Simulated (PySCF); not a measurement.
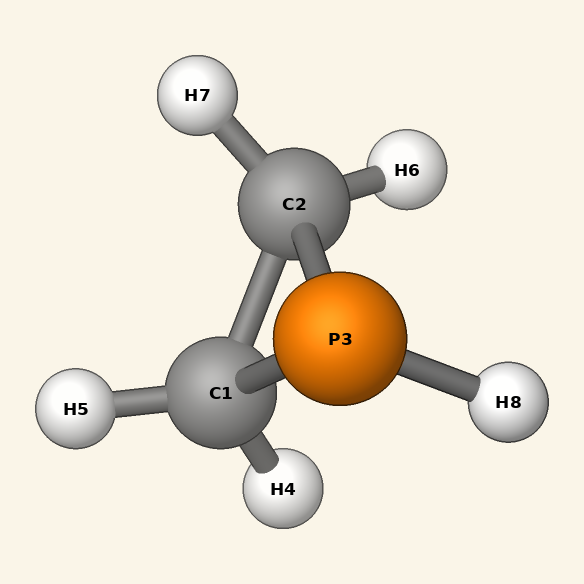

The geometry was computed by an optimisation with GFN2-xTB. No frequency run is at hand to confirm it as a minimum. Method: B3LYP/pcJ-1 indirect spin-spin coupling, non-relativistic, gas phase (PySCF 2.14.0). Isotopes: 13C, 1H, 31P.

Give the spin–spin coupling constants of these pairs, with the number of bonds between them: C1/H5, C1/P3, C1/H4, C2/H7, C2/H8, C2/H5, C2/H4, P3/H6, H4/H7.

```tsv
pair	bonds apart	J (Hz)
C1, H5	1	168.7
C1, P3	1	−39.0
C1, H4	1	171.0
C2, H7	1	168.7
C2, H8	2	−1.2
C2, H5	2	−1.2
C2, H4	2	−1.3
P3, H6	2	0.7
H4, H7	3	7.8
```

The geometry is semi-empirical. Around P such bond lengths and angles can be off by a tenth of an ångström or more and by several degrees, and values that hang on the shape move with them.

Cost: the B3LYP/pcJ-1 indirect spin-spin coupling run behind this (8 atoms in its input) took 31 s of wall time on one thread (processor not recorded).
